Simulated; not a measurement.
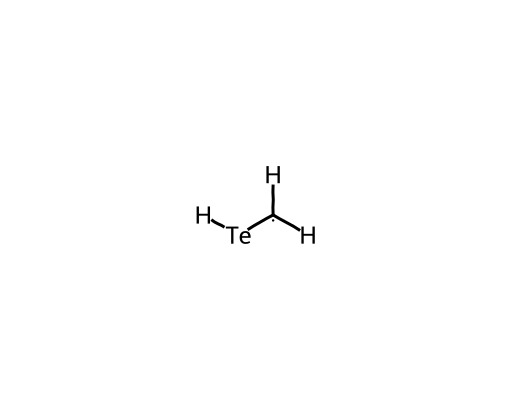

Simulated data, not a measurement (program: the program).

2D structure. The species is neutral and a spin doublet.

Question: Write the SMILES.

Answer: [CH2][TeH]

Question: Give the formula, hydrogens included.

Answer: CH3Te.

Question: An optimisation with PBE0-D4/def2-TZVP gave a structure of which point group?

Answer: Cs.

Run time: the PBE0-D4/def2-TZVP relaxation behind this (5 atoms in its input) took 15 s of wall time on 2 threads of Arm Neoverse V2. The host was shared, and the program was a development build.
